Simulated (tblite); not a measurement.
**Run report: C$_{7}$H$_{9}$O, frequency calculation**

C$_{7}$H$_{9}$O, multiplicity 2, computed with GFN2-xTB harmonic vibrations, gas phase (tblite 0.8.0).

It belongs to a series of runs on one base structure; here: H removed from sp3 C.

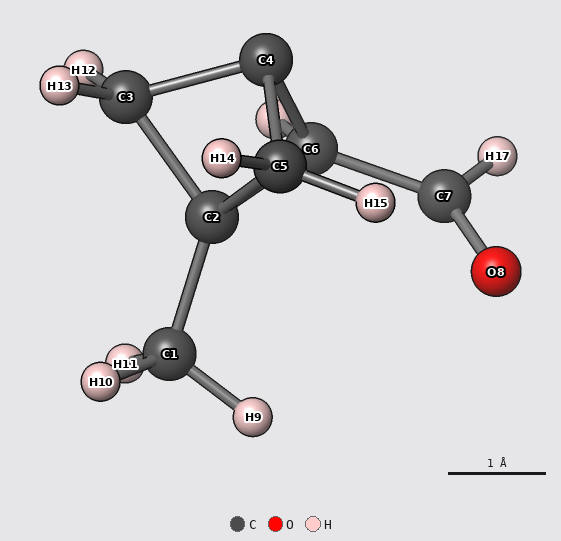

The structure as given in the input (ball-and-stick view, seen at a tilt; atoms are numbered from 1 in the order of the input). Bond lengths as drawn: C–C 1.47 to 1.56 Å, C–H 1.08 to 1.11 Å and C–O 1.21 Å.

### Input file
```
{"job": {"kind": "ir", "xc": "GFN2-xTB", "basis": "xTB"}, "charge": 0, "multiplicity": 2}
C     -1.388604    -1.039777    -0.434726
C     -0.443350     0.087021    -0.102047
C     -0.505396     1.522412    -0.645646
C      0.694468     1.350249     0.288246
C     -0.171352     0.632453     1.315221
C      1.080480     0.017234    -0.416396
C      1.933702    -0.986252     0.241959
O      1.647909    -1.663867     1.201383
H     -1.074456    -1.939611     0.089392
H     -2.398468    -0.779937    -0.124129
H     -1.381236    -1.229219    -1.506507
H     -0.305521     1.667467    -1.702705
H     -1.319546     2.145724    -0.292157
H     -0.968004     1.211589     1.770046
H      0.314308    -0.030753     2.018400
H      1.356131     0.147449    -1.462177
H      2.921936    -1.100153    -0.248067
```

The first line tells a small driver script what to run in tblite; the rest is the geometry in Å.

Launch command:
```bash
OMP_NUM_THREADS=1 python <driver script> task.json out
```

### The program's output
```
mode    cm-1     km/mol
  1      88.2     11.89
  2     156.7      2.10
  3     181.3      0.25
  4     237.7      6.97
  5     278.2      0.38
  6     335.3      0.48
  7     422.2      2.40
  8     529.8      0.29
  9     604.1     13.55
 10     682.6      4.95
 11     743.0      1.02
 12     787.3     17.82
 13     838.0     56.93
 14     883.2     11.41
 15     923.6     14.73
 16     959.9      4.48
 17     986.9      7.74
 18    1003.1      1.50
 19    1019.8      0.12
 20    1028.8      9.08
 21    1070.9     17.36
 22    1083.2      3.72
 23    1088.6     12.58
 24    1114.5     14.44
 25    1150.3      5.19
 26    1171.1      6.38
 27    1186.1     27.67
 28    1284.4     24.37
 29    1358.5     19.34
 30    1384.5      1.89
 31    1389.4     13.44
 32    1469.6      3.80
 33    1472.1      0.40
 34    1472.7      7.99
 35    1505.7      0.58
 36    1721.2    400.68
 37    2746.4    153.33
 38    2986.5     36.07
 39    3025.8     12.26
 40    3030.6     12.56
 41    3033.1     42.78
 42    3038.9      3.48
 43    3039.9     20.43
 44    3045.3     81.58
 45    3087.6      8.82
```

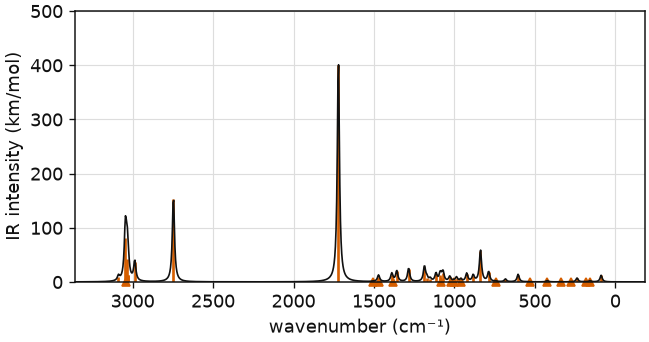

Harmonic infrared spectrum, unscaled: sticks (degenerate modes added up, dark ones marked on the axis) with a Lorentzian envelope of 16 cm⁻¹ full width, scaled to the tallest stick. 45 modes from 88 to 3088 cm⁻¹, none imaginary. The strongest line is at 1721 cm⁻¹ (401 km/mol).

### Summary

| quantity | value |
| --- | --- |
| outcome | converged |
| total energy | −638.7935 eV |
| zero-point energy | 86.6990 kcal/mol |
| hardware | 1 CPU thread, shared host |
| wall time | 0.55 s |
| peak memory | 0.18 GiB |

Hardware: one thread of Arm Neoverse V1. The machine was shared with other jobs.
